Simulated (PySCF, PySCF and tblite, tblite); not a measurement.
# C7H5NO2: telling isomers apart by computed NMR, part 2 of 4

PySCF and tblite. Atoms count from 0.

### 7 Averages, isomer A: properties at PBE0/pcSseg-1

Job settings and geometry (Å):

```
{"job": {"study": "conf", "smiles": "C#Cc1c[n+]([O-])ccc1O", "search": {"seed": 6237, "n_embed": 60, "ff_keep": 14, "window": 2.5, "nmax": 4, "temps": [250, 298.15, 350], "t_ref": 298.15, "order": 0.002}, "level": {"nmr": {"xc": "PBE0", "basis": "pcSseg-1"}, "j": {"xc": "B3LYP", "basis": {"default": "6-31G*", "H": "pcJ-1"}, "nuclei": ["H", "F", "P", "Si", "B"]}}, "kind": "conf"}, "charge": 0, "multiplicity": 1}
C      3.148465     0.666386    -0.143593
C      1.957586     0.530128    -0.065757
C      0.568259     0.260951     0.002343
C     -0.330469     1.272899     0.291700
N     -1.661112     1.055097     0.365032
O     -2.454603     1.992647     0.629730
C     -2.117842    -0.203217     0.144635
C     -1.277144    -1.248246    -0.146349
C      0.097849    -1.043728    -0.226458
O      0.917649    -2.077675    -0.514584
H      4.181333     0.842512    -0.199393
H     -0.008121     2.286679     0.473125
H     -3.187607    -0.320471     0.215582
H     -1.674114    -2.235373    -0.315610
H      1.835458    -1.770597    -0.532316
```

Output:

```text
conformer  sym    E(xTB)   E(DFT)   G(298.15 K)  weight  dipole/D
    1     Cs      0.000    0.000    0.000   0.9978    4.384
    2     Cs      1.742    3.664    3.622   0.0022    4.686

mean shielding (ppm) by class
class atoms           250 K   298.15 K      350 K
  0 C  0             90.306     90.305     90.305
  1 C  1            107.625    107.624    107.623
  2 C  2             75.875      75.87     75.861
  3 C  3             39.915     39.912     39.904
  4 N  4            -55.773    -55.775    -55.778
  5 O  5            -98.145    -98.146    -98.149
  6 C  6             40.129     40.133     40.141
  7 C  7              68.44     68.442     68.447
  8 C  8             27.933     27.933     27.934
  9 O  9            210.729    210.723     210.71
 10 H  10            28.508     28.508     28.508
 11 H  11            23.411     23.411     23.411
 12 H  12            23.533     23.534     23.534
 13 H  13             24.72     24.721     24.723
 14 H  14            25.998       26.0     26.004
```

The search (ETKDG and KDG, MMFF94s, GFN2-xTB) embedded 60 structures, kept 2 distinct ones after the force field and 2 after xTB; 2 were carried on (window 2.5 kcal/mol at the search's own energies). Energies: PBE0/pcSseg-1 with D3(BJ).

The conformers at 298 K:

| no. | group | mirror pair | ΔE xTB | ΔE DFT | ΔG | weight (%) | μ (D) | C2–C8–O9–H14 (°) | A, B, C (GHz) |
| --- | --- | --- | --- | --- | --- | --- | --- | --- | --- |
| 1 | Cs | no | 0.00 | 0.00 | 0.00 | 99.8 | 4.38 | 0 | 2.45, 1.11, 0.77 |
| 2 | Cs | no | 1.74 | 3.66 | 3.62 | 0.2 | 4.69 | 180 | 2.37, 1.13, 0.76 |

Energies in kcal/mol. ΔG holds xTB vibrations and rotation, symmetry numbers and mirror pairs.

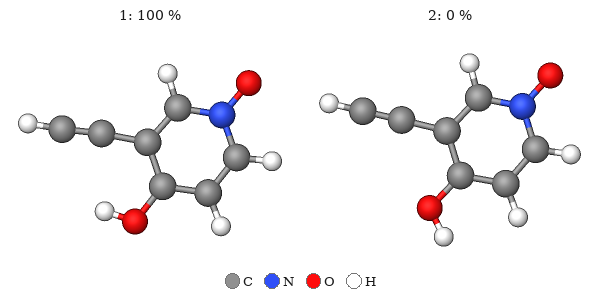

Conformers, most populated first.

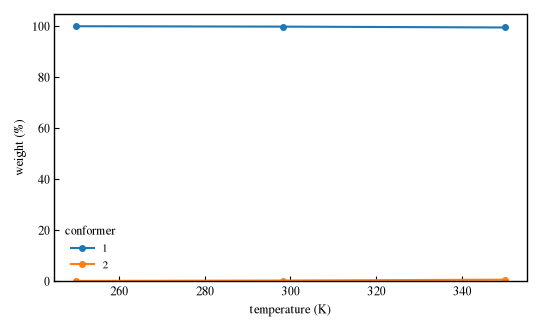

Weights against temperature.

Other ways of weighting, at the same temperature:

| scheme | 1 | 2 | mean μ (D) |
| --- | --- | --- | --- |
| DFT free energy | 100 | 0 | 4.38 |
| DFT energy, symmetry counted | 100 | 0 | 4.38 |
| DFT energy alone | 100 | 0 | 4.38 |
| xTB energy, symmetry counted | 95 | 5 | 4.40 |
| xTB free energy | 95 | 5 | 4.40 |
| lowest conformer only | 100 | 0 | 4.38 |
| equal weights | 50 | 50 | 4.54 |

Shifts against references run at the same level (¹⁵N NH3 267.7, ¹³C TMS 186.9, ¹H TMS 31.72, ¹⁷O H2O 336.1 ppm of shielding), by class of atoms, at 298 K:

| atoms | environment | no. 1 | no. 2 | average |
| --- | --- | --- | --- | --- |
| C8 | aromatic carbon bearing oxygen | 159.0 | 158.8 | 159.0 |
| C3 | aromatic CH next to a ring nitrogen | 147.0 | 149.3 | 147.0 |
| C6 | aromatic CH next to a ring nitrogen | 146.8 | 144.3 | 146.8 |
| C7 | aromatic CH | 118.5 | 117.1 | 118.5 |
| C2 | substituted aromatic carbon | 111.0 | 113.9 | 111.1 |
| C0 | terminal alkyne carbon | 96.6 | 96.7 | 96.6 |
| C1 | alkyne carbon | 79.3 | 79.8 | 79.3 |
| H11 | hydrogen on an aromatic CH next to a ring nitrogen | 8.31 | 8.33 | 8.31 |
| H12 | hydrogen on an aromatic CH next to a ring nitrogen | 8.18 | 8.03 | 8.18 |
| H13 | hydrogen on an aromatic CH | 7.00 | 6.47 | 7.00 |
| H14 | hydrogen on a phenol-type oxygen | 5.72 | 4.42 | 5.72 |
| H10 | hydrogen on a terminal alkyne carbon | 3.21 | 3.12 | 3.21 |
| N4 | cationic ring nitrogen | 323.5 | 324.4 | 323.5 |
| O5 | oxygen bonded to N | 434.2 | 434.9 | 434.2 |
| O9 | phenol-type oxygen | 125.3 | 129.4 | 125.4 |

Couplings (Hz, B3LYP/6-31G*+pcJ-1; one pair named for each class), from conformers that hold 100 % of the weight:

| pair | bonds | no. 1 | no. 2 | average |
| --- | --- | --- | --- | --- |
| H12–H13 | 3 | 8.6 | 8.3 | 8.6 |
| H11–H12 | 4 | 1.6 | 1.6 | 1.6 |
| H13–H14 | 4 | -0.9 | 0.6 | -0.9 |

Effective distances for nuclear Overhauser effects, ⟨r⁻⁶⟩^(−1/6) over all pairs of two classes (Å): H12···H13 2.50; H10···H14 3.53; H13···H14 3.53.

### 8 GFN2-xTB relaxation, isomer B, conformer 1

Job settings and geometry (Å):

```
{"job": {"xc": "GFN2-xTB", "basis": "xTB", "kind": "relax"}, "charge": 0, "multiplicity": 1}
C      3.381600    -0.406900     0.624800
C      2.196700    -0.324600     0.362100
C      0.812800    -0.239900     0.074200
C      0.069100     0.887000     0.491500
C     -1.284400     0.956400     0.210000
O     -2.044000     2.019500     0.594000
C     -1.914000    -0.044800    -0.513900
C     -1.165100    -1.143400    -0.924000
N      0.190100    -1.267400    -0.649400
O      0.808000    -2.295800    -1.055300
H      4.410000    -0.493500     0.837700
H      0.564600     1.663000     1.060200
H     -1.491100     2.655300     1.094700
H     -2.969900     0.017600    -0.743100
H     -1.568800    -1.974700    -1.485200
```

Output:

```text
step      E/eV     max force
  0    -774.46362    1.465
  1    -774.49201    3.487
  2    -774.53401    1.630
  3    -774.56274    0.648
  4    -774.57472    0.264
  5    -774.58567    0.401
  6    -774.58884    0.177
  7    -774.59190    0.166
  8    -774.59416    0.164
  9    -774.59523    0.087
 10    -774.59563    0.043
 11    -774.59591    0.052
 12    -774.59612    0.050
 13    -774.59621    0.021
 14    -774.59621    0.021
 15    -774.59623    0.048
 16    -774.59628    0.026
 17    -774.59633    0.021
 18    -774.59640    0.025
 19    -774.59651    0.034
 20    -774.59664    0.040
 21    -774.59681    0.054
 22    -774.59700    0.053
 23    -774.59719    0.039
 24    -774.59736    0.039
 25    -774.59750    0.032
 26    -774.59761    0.030
 27    -774.59769    0.020
 28    -774.59775    0.018
 29    -774.59779    0.016
 30    -774.59781    0.013
 31    -774.59782    0.013
 32    -774.59784    0.013
 33    -774.59785    0.012
 34    -774.59786    0.009
 35    -774.59787    0.006
 36    -774.59787    0.007
 37    -774.59788    0.006
 38    -774.59788    0.004
```

The energy fell by 0.134 eV, and the atoms moved 0.05 Å (root mean square).

GFN2-xTB relaxation, isomer B, conformer 2:

Job settings and geometry (Å):

```
{"job": {"xc": "GFN2-xTB", "basis": "xTB", "kind": "relax"}, "charge": 0, "multiplicity": 1}
C      3.505200    -0.558700    -0.370300
C      2.317500    -0.309400    -0.307400
C      0.930100    -0.033900    -0.207900
C      0.007000    -1.060700     0.006500
C     -1.349800    -0.787000     0.104900
O     -2.202700    -1.827400     0.315800
C     -1.814900     0.514600    -0.044700
C     -0.887000     1.536100    -0.261200
N      0.479000     1.283100    -0.353000
O      1.255000     2.266700    -0.556700
H      4.538600    -0.753100    -0.437700
H      0.351300    -2.095400     0.127900
H     -3.118300    -1.499900     0.365400
H     -2.867900     0.749800     0.018000
H     -1.147500     2.583300    -0.386000
```

Output:

```text
step      E/eV     max force
  0    -774.45891    1.438
  1    -774.48747    3.231
  2    -774.52627    1.467
  3    -774.55397    0.717
  4    -774.56683    0.289
  5    -774.57878    0.352
  6    -774.58197    0.174
  7    -774.58585    0.159
  8    -774.58799    0.161
  9    -774.58892    0.066
 10    -774.58934    0.049
 11    -774.58975    0.071
 12    -774.59003    0.058
 13    -774.59014    0.027
 14    -774.59014    0.027
 15    -774.59018    0.038
 16    -774.59030    0.035
 17    -774.59038    0.034
 18    -774.59054    0.032
 19    -774.59067    0.040
 20    -774.59086    0.055
 21    -774.59109    0.050
 22    -774.59136    0.044
 23    -774.59162    0.043
 24    -774.59185    0.040
 25    -774.59201    0.044
 26    -774.59215    0.034
 27    -774.59225    0.025
 28    -774.59233    0.022
 29    -774.59239    0.020
 30    -774.59243    0.017
 31    -774.59247    0.013
 32    -774.59249    0.014
 33    -774.59252    0.013
 34    -774.59254    0.018
 35    -774.59256    0.015
 36    -774.59258    0.008
 37    -774.59258    0.007
 38    -774.59259    0.004
```

Relaxing gained 0.134 eV and moved the atoms by 0.06 Å on average (rms).

### 9 Shieldings, isomer B, conformer 1: PBE0/pcSseg-1

Job settings and geometry (Å):

```
{"job": {"xc": "PBE0", "basis": "pcSseg-1", "kind": "nmr", "pop": false}, "charge": 0, "multiplicity": 1}
C      3.338180    -0.451352     0.589367
C      2.165437    -0.341565     0.355759
C      0.788297    -0.222451     0.075125
C      0.059128     0.879383     0.499064
C     -1.294255     0.979424     0.212791
O     -2.060419     2.027510     0.596389
C     -1.882009    -0.062287    -0.508957
C     -1.121659    -1.130615    -0.906859
N      0.200243    -1.234299    -0.631746
O      0.859334    -2.232959    -1.017245
H      4.362483    -0.549899     0.792188
H      0.573012     1.651276     1.054491
H     -1.530982     2.671341     1.082206
H     -2.931055    -0.017776    -0.748113
H     -1.530150    -1.957743    -1.466373
```

Output:

```text
coarse grid: 13936 points
cycle   1  E = -473.9282119001  dE =  2.305e+00  |g| = 1.050e+00  |ddm| = 4.152e+00
cycle   2  E = -472.9388757765  dE =  9.893e-01  |g| = 2.362e+00  |ddm| = 4.013e+00
cycle   3  E = -474.0869885129  dE = -1.148e+00  |g| = 4.829e-01  |ddm| = 3.444e+00
cycle   4  E = -474.1348180996  dE = -4.783e-02  |g| = 1.829e-01  |ddm| = 6.496e-01
cycle   5  E = -474.1406286550  dE = -5.811e-03  |g| = 7.736e-02  |ddm| = 2.355e-01
cycle   6  E = -474.1420340527  dE = -1.405e-03  |g| = 2.526e-02  |ddm| = 9.676e-02
cycle   7  E = -474.1421726377  dE = -1.386e-04  |g| = 8.331e-03  |ddm| = 2.449e-02
cycle   8  E = -474.1421864199  dE = -1.378e-05  |g| = 3.588e-03  |ddm| = 7.752e-03
cycle   9  E = -474.1421893966  dE = -2.977e-06  |g| = 5.933e-04  |ddm| = 3.518e-03
final grid: 138728 points
cycle  10  E = -474.2215881040  dE = -2.123e-05  |g| = 1.334e-02  |ddm| = 6.320e-02
cycle  11  E = -474.2214711794  dE =  1.169e-04  |g| = 2.755e-02  |ddm| = 3.860e-02
cycle  12  E = -474.2216203860  dE = -1.492e-04  |g| = 3.648e-03  |ddm| = 2.928e-02
cycle  13  E = -474.2216232497  dE = -2.864e-06  |g| = 6.498e-04  |ddm| = 4.161e-03
cycle  14  E = -474.2216233271  dE = -7.741e-08  |g| = 2.089e-04  |ddm| = 7.162e-04
cycle  15  E = -474.2216233365  dE = -9.412e-09  |g| = 9.614e-05  |ddm| = 2.895e-04
cycle  16  E = -474.2216233386  dE = -2.116e-09  |g| = 2.253e-05  |ddm| = 9.925e-05
cycle  17  E = -474.2216233387  dE = -6.946e-11  |g| = 1.492e-05  |ddm| = 2.791e-05
converged SCF energy = -474.2216233387

GIAO shielding tensors (ppm)
atom      isotropic    diamagn.    paramagn.     s11        s22        s33       span
  0 C       88.662     259.513    -170.851     26.360     44.858    194.768    168.408
  1 C      105.660     245.450    -139.790     10.128     10.223    296.630    286.503
  2 C       49.980     252.368    -202.388    -21.047     44.463    126.523    147.570
  3 C       65.555     258.829    -193.274    -16.898     66.981    146.583    163.481
  4 C       31.642     254.567    -222.925    -47.183     15.914    126.196    173.380
  5 O      213.654     385.653    -171.999    163.723    236.568    240.671     76.948
  6 C       68.168     256.611    -188.444    -20.248     60.665    164.086    184.334
  7 C       40.907     244.855    -203.949    -35.871     35.618    122.973    158.843
  8 N      -61.456     317.247    -378.703   -171.600   -150.633    137.865    309.465
  9 O     -129.115     396.108    -525.224   -409.550   -164.269    186.473    596.022
 10 H       28.442      33.746      -5.304     24.460     25.140     35.725     11.265
 11 H       24.955      32.251      -7.296     21.537     24.112     29.215      7.678
 12 H       27.542      31.388      -3.847     19.977     26.380     36.268     16.291
 13 H       24.811      29.077      -4.266     21.971     24.688     27.773      5.802
 14 H       23.475      29.107      -5.632     20.103     23.965     26.356      6.253
```

It took 26 s on 1 thread of Arm Neoverse V1, shared host; peak memory 1.1 GiB.

This run: HOMO -6.01 eV, LUMO -1.65 eV; dipole 4.32 D.

### 10 Shieldings, isomer B, conformer 2: PBE0/pcSseg-1

Job settings and geometry (Å):

```
{"job": {"xc": "PBE0", "basis": "pcSseg-1", "kind": "nmr", "pop": false}, "charge": 0, "multiplicity": 1}
C      3.465320    -0.487670    -0.378618
C      2.282394    -0.298456    -0.297508
C      0.896606    -0.050117    -0.206310
C     -0.007559    -1.073492     0.017313
C     -1.368394    -0.803693     0.103190
O     -2.229856    -1.824977     0.322131
C     -1.774450     0.521694    -0.043253
C     -0.840187     1.504560    -0.264489
N      0.483804     1.248960    -0.349412
O      1.305507     2.178425    -0.553066
H      4.498073    -0.657465    -0.448461
H      0.349406    -2.084641     0.124948
H     -3.136817    -1.497875     0.356777
H     -2.819172     0.790082     0.014795
H     -1.109089     2.542654    -0.384396
```

Output:

```text
coarse grid: 13936 points
cycle   1  E = -473.9277222286  dE =  2.306e+00  |g| = 1.051e+00  |ddm| = 4.170e+00
cycle   2  E = -472.9504201076  dE =  9.773e-01  |g| = 2.352e+00  |ddm| = 3.956e+00
cycle   3  E = -474.0861910882  dE = -1.136e+00  |g| = 4.870e-01  |ddm| = 3.397e+00
cycle   4  E = -474.1347928838  dE = -4.860e-02  |g| = 1.810e-01  |ddm| = 6.391e-01
cycle   5  E = -474.1404364625  dE = -5.644e-03  |g| = 7.783e-02  |ddm| = 2.310e-01
cycle   6  E = -474.1418695900  dE = -1.433e-03  |g| = 2.471e-02  |ddm| = 9.507e-02
cycle   7  E = -474.1420020101  dE = -1.324e-04  |g| = 8.031e-03  |ddm| = 2.357e-02
cycle   8  E = -474.1420144880  dE = -1.248e-05  |g| = 3.580e-03  |ddm| = 7.670e-03
cycle   9  E = -474.1420175208  dE = -3.033e-06  |g| = 5.821e-04  |ddm| = 3.510e-03
final grid: 138728 points
cycle  10  E = -474.2210150691  dE = -2.000e-05  |g| = 1.346e-02  |ddm| = 6.659e-02
cycle  11  E = -474.2208939536  dE =  1.211e-04  |g| = 2.799e-02  |ddm| = 3.832e-02
cycle  12  E = -474.2210480606  dE = -1.541e-04  |g| = 3.565e-03  |ddm| = 2.923e-02
cycle  13  E = -474.2210507959  dE = -2.735e-06  |g| = 6.249e-04  |ddm| = 3.960e-03
cycle  14  E = -474.2210508666  dE = -7.072e-08  |g| = 2.175e-04  |ddm| = 7.014e-04
cycle  15  E = -474.2210508770  dE = -1.038e-08  |g| = 9.917e-05  |ddm| = 2.939e-04
cycle  16  E = -474.2210508793  dE = -2.286e-09  |g| = 2.189e-05  |ddm| = 9.875e-05
cycle  17  E = -474.2210508793  dE = -5.798e-11  |g| = 1.576e-05  |ddm| = 2.849e-05
converged SCF energy = -474.2210508793

GIAO shielding tensors (ppm)
atom      isotropic    diamagn.    paramagn.     s11        s22        s33       span
  0 C       88.332     259.232    -170.900     26.074     43.836    195.086    169.012
  1 C      105.748     244.512    -138.764     10.156     10.556    296.533    286.377
  2 C       48.559     252.617    -204.058    -22.129     41.718    126.087    148.216
  3 C       63.553     253.114    -189.561    -19.765     54.036    156.388    176.153
  4 C       31.768     253.454    -221.686    -46.387     15.496    126.194    172.581
  5 O      212.994     385.513    -172.519    164.649    235.173    239.159     74.510
  6 C       70.112     261.124    -191.012    -17.109     72.957    154.489    171.599
  7 C       42.407     245.705    -203.298    -34.207     37.885    123.542    157.749
  8 N      -60.901     317.268    -378.169   -166.651   -154.207    138.155    304.806
  9 O     -126.220     396.036    -522.256   -402.631   -162.282    186.254    588.885
 10 H       28.431      33.508      -5.077     24.446     25.105     35.741     11.295
 11 H       24.492      30.359      -5.867     21.062     23.734     28.679      7.617
 12 H       27.633      30.173      -2.540     20.177     26.079     36.644     16.467
 13 H       25.296      30.959      -5.662     22.486     25.184     28.220      5.734
 14 H       23.575      29.329      -5.755     20.128     24.092     26.504      6.376
```

Wall time 26 s (1 thread of Arm Neoverse V1, shared host).

Key values: HOMO -6.00 eV, LUMO -1.62 eV; dipole 4.35 D.

### 11 Couplings, isomer B, conformer 1: B3LYP/6-31G*+pcJ-1

Job settings and geometry (Å):

```
{"job": {"xc": "B3LYP", "basis": {"default": "6-31G*", "H": "pcJ-1"}, "nuclei": ["H", "F", "P", "Si", "B"], "kind": "j"}, "charge": 0, "multiplicity": 1}
C      3.338180    -0.451352     0.589367
C      2.165437    -0.341565     0.355759
C      0.788297    -0.222451     0.075125
C      0.059128     0.879383     0.499064
C     -1.294255     0.979424     0.212791
O     -2.060419     2.027510     0.596389
C     -1.882009    -0.062287    -0.508957
C     -1.121659    -1.130615    -0.906859
N      0.200243    -1.234299    -0.631746
O      0.859334    -2.232959    -1.017245
H      4.362483    -0.549899     0.792188
H      0.573012     1.651276     1.054491
H     -1.530982     2.671341     1.082206
H     -2.931055    -0.017776    -0.748113
H     -1.530150    -1.957743    -1.466373
```

Output:

```text
coarse grid: 13936 points
cycle   1  E = -474.6390664842  dE =  2.258e+00  |g| = 1.105e+00  |ddm| = 4.888e+00
cycle   2  E = -470.9707982470  dE =  3.668e+00  |g| = 3.216e+00  |ddm| = 4.113e+00
cycle   3  E = -474.5505635098  dE = -3.580e+00  |g| = 1.126e+00  |ddm| = 3.883e+00
cycle   4  E = -474.8594980160  dE = -3.089e-01  |g| = 3.287e-01  |ddm| = 1.097e+00
cycle   5  E = -474.8604766807  dE = -9.787e-04  |g| = 2.992e-01  |ddm| = 4.110e-01
cycle   6  E = -474.8839644292  dE = -2.349e-02  |g| = 1.005e-01  |ddm| = 3.341e-01
cycle   7  E = -474.8858996021  dE = -1.935e-03  |g| = 4.311e-02  |ddm| = 1.049e-01
cycle   8  E = -474.8862626494  dE = -3.630e-04  |g| = 1.939e-02  |ddm| = 4.957e-02
cycle   9  E = -474.8863566937  dE = -9.404e-05  |g| = 4.246e-03  |ddm| = 2.026e-02
cycle  10  E = -474.8863605576  dE = -3.864e-06  |g| = 1.938e-03  |ddm| = 5.818e-03
final grid: 138728 points
cycle  11  E = -474.8046814115  dE = -3.399e-05  |g| = 6.729e-03  |ddm| = 4.493e-02
cycle  12  E = -474.8046633043  dE =  1.811e-05  |g| = 1.150e-02  |ddm| = 1.672e-02
cycle  13  E = -474.8046909132  dE = -2.761e-05  |g| = 2.829e-03  |ddm| = 1.270e-02
cycle  14  E = -474.8046925444  dE = -1.631e-06  |g| = 7.237e-04  |ddm| = 3.733e-03
cycle  15  E = -474.8046926714  dE = -1.271e-07  |g| = 2.077e-04  |ddm| = 1.032e-03
cycle  16  E = -474.8046926824  dE = -1.099e-08  |g| = 6.203e-05  |ddm| = 2.888e-04
cycle  17  E = -474.8046926834  dE = -9.344e-10  |g| = 2.149e-05  |ddm| = 8.291e-05
converged SCF energy = -474.8046926834

Indirect spin-spin couplings (Hz)
  i      j    bonds     total        FC       PSO       DSO        SD
 10 H   12 H    7     -0.220    -0.048     0.271    -0.443         -
 10 H   14 H    6     -0.716    -0.357     0.636    -0.996         -
 11 H   12 H    4      0.695    -0.096    -1.524     2.314         -
 11 H   13 H    4      2.880     3.558     1.296    -1.975         -
 12 H   13 H    4     -0.959    -0.057     1.825    -2.728         -
 13 H   14 H    3      8.636     8.778     0.185    -0.327         -
```

Run time: 25 s. Hardware: 1 thread of Arm Neoverse V1, shared host.

Key values: HOMO -5.45 eV, LUMO -1.39 eV; dipole 4.24 D.

### 12 Couplings, isomer B, conformer 2: B3LYP/6-31G*+pcJ-1

Job settings and geometry (Å):

```
{"job": {"xc": "B3LYP", "basis": {"default": "6-31G*", "H": "pcJ-1"}, "nuclei": ["H", "F", "P", "Si", "B"], "kind": "j"}, "charge": 0, "multiplicity": 1}
C      3.465320    -0.487670    -0.378618
C      2.282394    -0.298456    -0.297508
C      0.896606    -0.050117    -0.206310
C     -0.007559    -1.073492     0.017313
C     -1.368394    -0.803693     0.103190
O     -2.229856    -1.824977     0.322131
C     -1.774450     0.521694    -0.043253
C     -0.840187     1.504560    -0.264489
N      0.483804     1.248960    -0.349412
O      1.305507     2.178425    -0.553066
H      4.498073    -0.657465    -0.448461
H      0.349406    -2.084641     0.124948
H     -3.136817    -1.497875     0.356777
H     -2.819172     0.790082     0.014795
H     -1.109089     2.542654    -0.384396
```

Output:

```text
coarse grid: 13936 points
cycle   1  E = -474.6384440323  dE =  2.259e+00  |g| = 1.105e+00  |ddm| = 4.886e+00
cycle   2  E = -470.9779466655  dE =  3.660e+00  |g| = 3.213e+00  |ddm| = 4.072e+00
cycle   3  E = -474.5507466807  dE = -3.573e+00  |g| = 1.127e+00  |ddm| = 3.857e+00
cycle   4  E = -474.8591919503  dE = -3.084e-01  |g| = 3.295e-01  |ddm| = 1.093e+00
cycle   5  E = -474.8600455773  dE = -8.536e-04  |g| = 3.001e-01  |ddm| = 4.069e-01
cycle   6  E = -474.8838462601  dE = -2.380e-02  |g| = 9.816e-02  |ddm| = 3.359e-01
cycle   7  E = -474.8856452250  dE = -1.799e-03  |g| = 4.327e-02  |ddm| = 1.026e-01
cycle   8  E = -474.8860066671  dE = -3.614e-04  |g| = 2.007e-02  |ddm| = 5.059e-02
cycle   9  E = -474.8861090520  dE = -1.024e-04  |g| = 4.203e-03  |ddm| = 2.072e-02
cycle  10  E = -474.8861129905  dE = -3.938e-06  |g| = 1.851e-03  |ddm| = 5.577e-03
final grid: 138728 points
cycle  11  E = -474.8041060155  dE = -3.580e-05  |g| = 6.568e-03  |ddm| = 5.368e-02
cycle  12  E = -474.8040865879  dE =  1.943e-05  |g| = 1.165e-02  |ddm| = 1.661e-02
cycle  13  E = -474.8041150006  dE = -2.841e-05  |g| = 2.824e-03  |ddm| = 1.297e-02
cycle  14  E = -474.8041166507  dE = -1.650e-06  |g| = 6.859e-04  |ddm| = 3.701e-03
cycle  15  E = -474.8041167635  dE = -1.128e-07  |g| = 2.210e-04  |ddm| = 9.901e-04
cycle  16  E = -474.8041167758  dE = -1.238e-08  |g| = 6.343e-05  |ddm| = 2.926e-04
cycle  17  E = -474.8041167768  dE = -9.366e-10  |g| = 2.322e-05  |ddm| = 8.688e-05
converged SCF energy = -474.8041167768

Indirect spin-spin couplings (Hz)
  i      j    bonds     total        FC       PSO       DSO        SD
 10 H   12 H    7     -0.378    -0.062     0.583    -0.899         -
 10 H   14 H    6     -0.720    -0.360     0.636    -0.996         -
 11 H   12 H    4     -0.895    -0.007     1.799    -2.687         -
 11 H   13 H    4      2.882     3.562     1.297    -1.976         -
 12 H   13 H    4      0.664    -0.095    -1.492     2.252         -
 12 H   14 H    5     -0.236     0.053     0.610    -0.899         -
 13 H   14 H    3      8.360     8.480     0.125    -0.245         -
```

Run time: 25 s. Hardware: 1 thread of Arm Neoverse V1, shared host.

Key values: HOMO -5.44 eV, LUMO -1.36 eV; dipole 4.24 D.

(Continued in part 3 of 4.)
